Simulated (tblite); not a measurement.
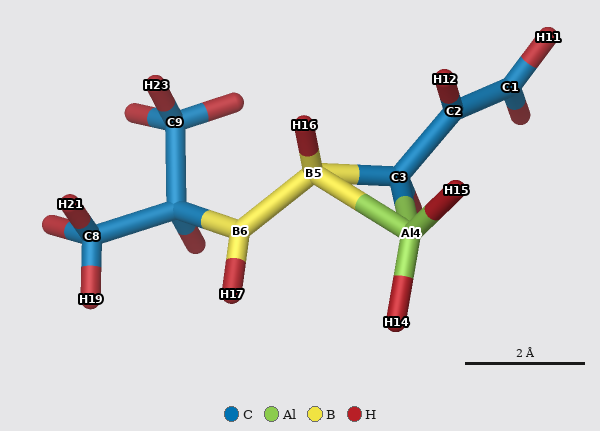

The input geometry (stick view, seen at a tilt; atoms are numbered from 1 in the order of the input). Sticks mark near contacts.

**Frequency calculation of C₆H₁₅AlB₂**

The run: frequency calculation of C₆H₁₅AlB₂. Method and program: GFN2-xTB harmonic vibrations, gas phase (tblite 0.8.0).

It belongs to a series of runs on one base structure; here: H on C replaced by vinyl.

## The input
```
{"job": {"kind": "ir", "xc": "GFN2-xTB", "basis": "xTB"}, "charge": 0, "multiplicity": 1}
C      3.251497     1.026142    -2.092672
C      2.577402     1.138462    -0.952967
C      1.768665     0.074429    -0.330701
Al     2.518664     0.265914     1.590678
B      0.494224     0.430794     0.449236
B     -0.665616    -0.634703     0.921716
C     -2.003044    -0.931525     0.114290
C     -3.238945    -1.123081     1.004617
C     -2.327399     0.066696    -1.002569
H      3.264285     0.104921    -2.653262
H      3.794857     1.851513    -2.519767
H      2.556810     2.101272    -0.440827
H      1.855342    -0.881868    -0.848856
H      2.540424    -0.844952     2.668835
H      3.401303     1.495192     1.925054
H      0.427796     1.582958     0.782415
H     -0.545504    -1.261436     1.916328
H     -1.807631    -1.902874    -0.366986
H     -3.064195    -1.891950     1.753085
H     -4.104386    -1.411599     0.409113
H     -3.478386    -0.194187     1.518829
H     -3.195501    -0.257461    -1.575846
H     -2.547570     1.044845    -0.580659
H     -1.484829     0.172261    -1.681527
```

The first line tells a small driver script what to run in tblite; the rest is the geometry in Å.

Run on 1 CPU thread, shared host.

Launched with:
```bash
OMP_NUM_THREADS=1 python <driver script> task.json out
```

## Log
```
mode    cm-1     km/mol
  1      24.5      0.12
  2      35.8      0.01
  3      47.8      0.01
  4      76.1      1.04
  5     110.5      1.80
  6     124.2      2.05
  7     153.0      0.97
  8     185.1      4.52
  9     210.3      0.02
 10     233.2      2.26
 11     252.1      1.21
 12     261.7      8.70
 13     355.9      3.36
 14     388.8      1.66
 15     394.9      8.66
 16     424.9     10.27
 17     433.6     69.51
 18     477.1     34.51
 19     519.6    133.38
 20     616.8     22.39
 21     655.9     20.95
 22     673.5    120.57
 23     753.8      6.17
 24     777.5    539.65
 25     845.7     27.28
 26     855.2     17.75
 27     887.0     29.41
 28     929.7      2.69
 29     939.8      2.69
 30     949.8      3.96
 31     965.1     15.53
 32     987.6      5.97
 33     996.7     44.66
 34    1003.1      8.63
 35    1041.9     37.44
 36    1079.9     17.78
 37    1148.2     34.19
 38    1156.6     26.89
 39    1188.4      5.74
 40    1233.3      6.43
 41    1253.3      0.71
 42    1283.3      1.42
 43    1296.5     11.50
 44    1406.4      1.24
 45    1414.7     11.38
 46    1421.1      0.21
 47    1498.8      0.14
 48    1507.5      2.23
 49    1509.7      4.10
 50    1515.2      2.05
 51    1657.2     32.77
 52    1757.1    399.76
 53    1782.6    348.68
 54    2334.0    110.63
 55    2527.4    121.01
 56    2858.6     36.87
 57    2941.9     41.84
 58    2949.3     19.04
 59    3005.0      0.38
 60    3008.8    115.17
 61    3025.0     13.59
 62    3033.1     75.48
 63    3039.2     42.04
 64    3039.7     25.89
 65    3091.4     24.90
 66    3120.8     44.73
```

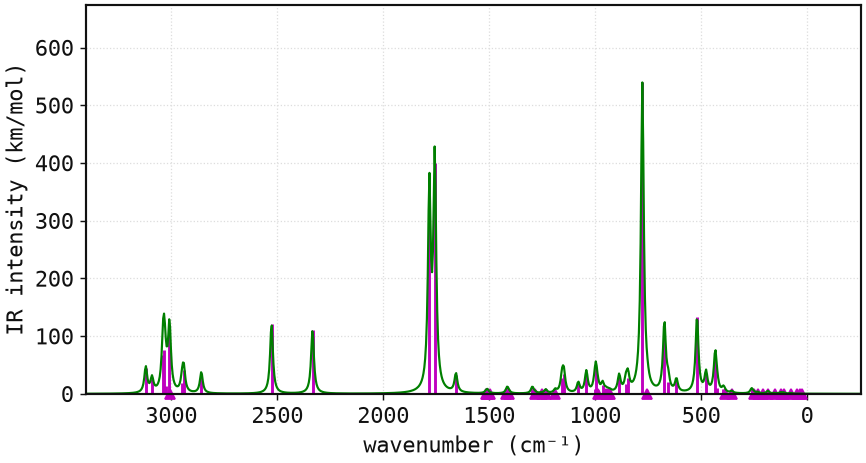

Harmonic infrared spectrum, unscaled: sticks (degenerate modes added up, dark ones marked on the axis) with a Lorentzian envelope of 16 cm⁻¹ full width, scaled to the tallest stick. 66 modes from 24 to 3121 cm⁻¹, none imaginary. The strongest line is at 778 cm⁻¹ (540 km/mol).

## Results in brief

```csv
quantity,value
outcome,converged
total energy,−651.6986 eV
zero-point energy,116.7560 kcal/mol
wall time,2.1 s
peak memory,0.19 GiB
```

Hardware used: one thread of Arm Neoverse N1. The machine was shared with other jobs.
